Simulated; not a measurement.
C$_{2}$H$_{9}$FOSi$_{2}$ (SMILES OC[SiH2]C(F)[SiH3])

The calculation's input:

```
crystal:
  periodic: [false, false, false]
  atoms:
    - { symbol: O, position_ang: [-0.9473, -2.1141, -0.5481] }
    - { symbol: C, position_ang: [0.2266, -1.766, 0.1094] }
    - { symbol: Si, position_ang: [1.0865, -0.2048, -0.4751] }
    - { symbol: C, position_ang: [2.85929, -0.31213, -0.64539] }
    - { symbol: F, position_ang: [3.44402, 0.84313, -0.91829] }
    - { symbol: Si, position_ang: [3.27066, -1.56916, -1.97028] }
    - { symbol: H, position_ang: [-1.281, -2.9227, -0.2099] }
    - { symbol: H, position_ang: [0.9406, -2.6013, -0.0239] }
    - { symbol: H, position_ang: [0.0082, -1.6604, 1.2203] }
    - { symbol: H, position_ang: [0.73068, 0.88675, 0.45362] }
    - { symbol: H, position_ang: [0.44068, 0.20719, -1.79899] }
    - { symbol: H, position_ang: [3.31821, -0.67932, 0.30826] }
    - { symbol: H, position_ang: [4.77432, -1.82548, -2.08488] }
    - { symbol: H, position_ang: [2.65893, -2.92822, -1.71409] }
    - { symbol: H, position_ang: [2.74068, -1.13094, -3.28201] }
basis:
  gaussian: { orbitals: def2-SVP }
hamiltonian:
  xc: pbe0
  dispersion: d4
relax:
  f_tol: 0.015
  max_steps: 40
output:
  orbitals: {}
```

Launched as:

```sh
dft run input.yaml --threads 2 --pin off --max-ram 3072MiB --backend cpu --events-out ev --progress --plain --runs-dir out
```

The fields are those of the relaxed geometry.

Computed with RKS PBE0-D4/def2-SVP.

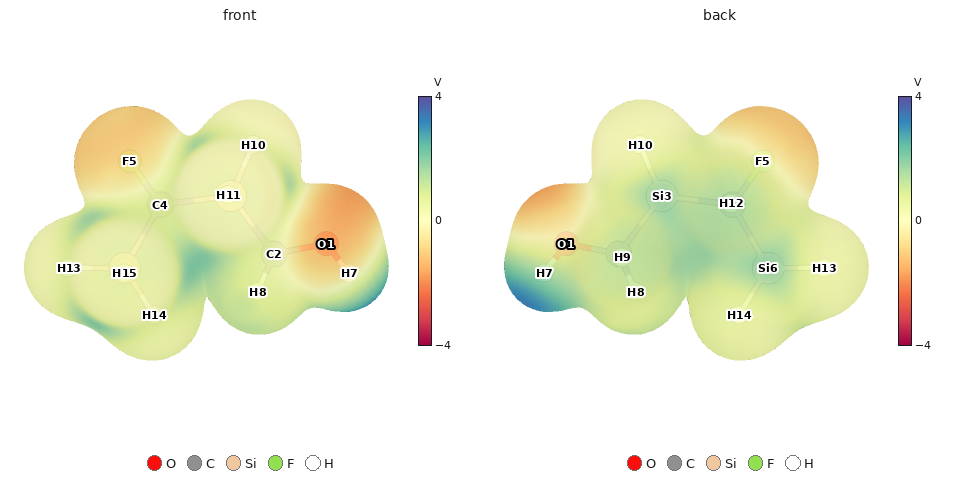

Figure 1. The electrostatic potential painted on the density surface at 0.004 e/bohr³, seen from the front and from behind; red is negative and blue positive.

**Where is the surface potential most negative and most positive?**

The most negative region (about −1.7 V, or −39 kcal/mol for a unit charge) lies over O1, the most positive (about +3.2 V, or +74 kcal/mol for a unit charge) over H7. O1 is a likely acceptor of a hydrogen bond.

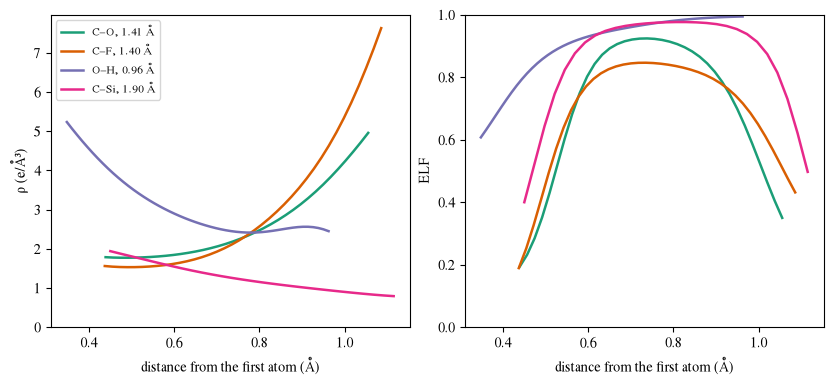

Figure 2. Total electron density and ELF along straight lines between neighbouring atoms. The curves leave out the atomic cores.

**What kind of bonding do the profiles show?**

C–O (1.41 Å): ρ is about 2.1 e/Å³ halfway, with its minimum of 1.8 e/Å³ about 0.5 Å from C; the ELF peaks at about 0.90 between the atoms; a shared but strongly polarised pair.
C–F (1.40 Å): ρ is about 1.9 e/Å³ halfway, with its minimum of 1.5 e/Å³ about 0.5 Å from C; the ELF peaks at about 0.85 between the atoms (a polar covalent bond).
O–H (0.96 Å): ρ at the midpoint is about 3.7 e/Å³; the ELF climbs to about 1 towards the hydrogen, as it does in any bond to H (an ordinary covalent bond to hydrogen).
C–Si (1.90 Å): ρ at the midpoint is about 0.96 e/Å³; the ELF peaks at about 1 between the atoms, as expected for localised, covalent bonding.

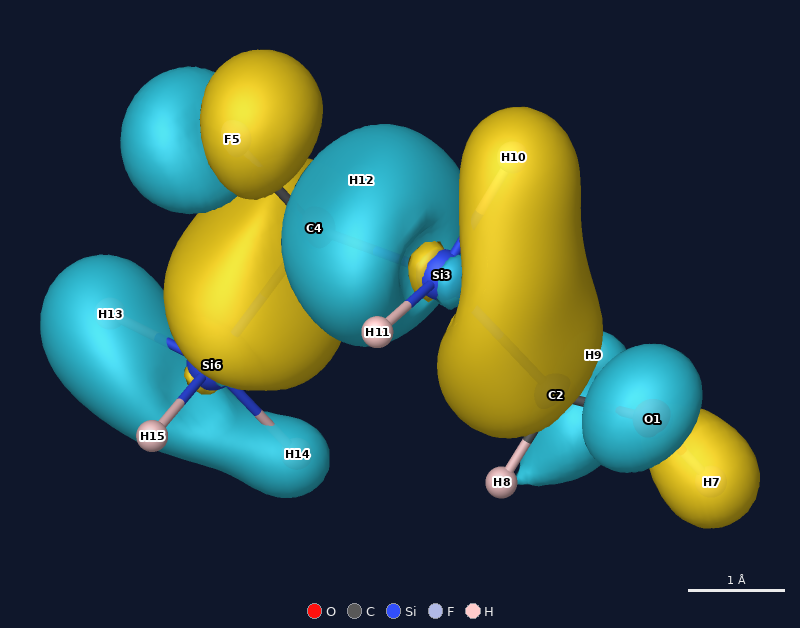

Figure 3. The HOMO−1 at ±0.08 Å⁻³ᐟ² (yellow and cyan are the two phases), seen at a tilt.

**Where does this orbital lie, and at what energy?**

Its weight (Hirshfeld) is mainly on C4 (about 25 %), F5 (about 20 %), Si3 (about 15 %), Si6 (about 10 %) and C2 (about 5 %). Its energy is −8.08 eV.

The PBE0-D4/def2-SVP relaxation behind this (15 atoms in its input) took 1.7 min on 2 threads of Arm Neoverse V2, with a peak memory of 0.36 GiB. The host was shared with other jobs. The program was a development build.
